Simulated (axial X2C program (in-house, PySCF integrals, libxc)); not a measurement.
# YBr⁻: relativistic diatomic calculation

YBr⁻, single determinant with M_S = 1/2 and |Λ| = 2. Level asked for: HF, spin-free X2C-1e, Y dyall-acv3z, Br dyall-acv3z (cores contracted) (axial X2C program (in-house, PySCF integrals, libxc)).

### The input
```
{"zs": [39, 35], "q": -1, "bas": ["dyall-acv3z", "dyall-acv3z"], "levels": ["PBE0", "HF", "PBEsol"], "cc": true, "r0": 2.77, "thr": -1.0, "nmax": 90, "npts": 10, "nst": 2, "ntry": 6}
```

The line is the task of a batch: nuclear charges, charge, bases, the levels to run, a first guess of the distance and further settings. This report covers HF without spin-orbit coupling. The log is that of the reference distance 2.701 Å.

The run was one of a batch that the task file lists, launched with:
```bash
python <driver script> task.json out
```

### Log
```
spin-free X2C-1e  HF
basis functions 288  fitting functions 1413  grid points 5807
iter        total energy     max residual
   1      -5987.581184310     3.78e-01
   2      -5987.612137732     1.00e-02
   3      -5987.614061498     1.94e-02
   4      -5987.614951310     8.50e-03
   5      -5987.615357180     2.20e-03
   6      -5987.615516063     3.56e-03
   7      -5987.615620459     1.88e-03
   8      -5987.615665433     5.51e-04
   9      -5987.615680681     5.62e-04
  10      -5987.615684027     2.37e-04
  11      -5987.615685372     9.14e-05
  12      -5987.615686073     1.42e-04
  13      -5987.615686297     6.73e-05
  14      -5987.615686357     1.88e-05
  15      -5987.615686370     1.37e-05
  16      -5987.615686372     5.86e-06
  17      -5987.615686372     6.49e-07
converged
one-electron -8846.91966319  Coulomb 2791.74185552  exact exchange -199.86730962  xc functional 0.00000000  nuclear repulsion 267.42943092
correlated 11  virtual 373  natural virtual 90  E(MP2) -0.211898962  MP2 remainder -0.012005224
iter   CCSD correlation   residual
   1     -0.216407742   1.59e-01
   2     -0.226111554   9.45e-02
   3     -0.228176473   5.30e-02
   4     -0.229264675   2.78e-02
   5     -0.229693583   1.06e-02
   6     -0.229808712   4.27e-03
   7     -0.229837205   1.92e-03
   8     -0.229833475   8.29e-04
   9     -0.229830376   4.26e-04
  10     -0.229833004   1.99e-04
  11     -0.229834468   8.60e-05
  12     -0.229835015   3.64e-05
  13     -0.229835044   1.68e-05
  14     -0.229835044   7.58e-06
(T) -0.01011388993883948  T1 0.0778  D1 0.2284  max T2 0.182
```

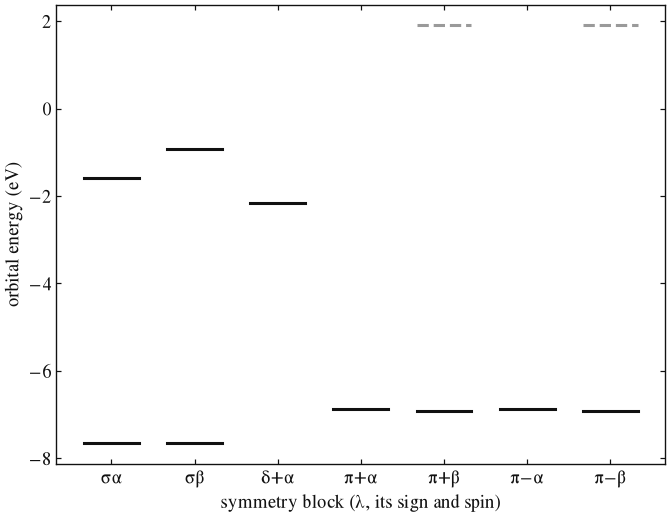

Figure 1. Orbital energies near the frontier at 2.70 Å, filled (solid) and empty (dashed); a label such as π−α means λ = −1 and α spin. The highest filled orbital (σβ; 60 % Y s, 33 % Y p) lies at −0.91 eV, the lowest empty one (π−β; 100 % Y p) at 1.90 eV.

### What the run reported

- outcome: not converged in a step after the SCF shown
- largest ⟨S²⟩ along the curve: 1.20
- hardware: 1 thread of Intel Xeon (Sapphire Rapids), 16 GiB of memory available, shared host
- wall time: 6.8 s
- peak memory: 0.85 GiB

### Diagnosis

The SCF whose log is shown converged, but a later step did not. The run therefore gave no full result. Hartree–Fock lacks correlation, so it usually binds too weakly. ⟨S²⟩ reaches 1.20 where a pure state of this multiplicity has 0.75, so the determinant is spin-contaminated.
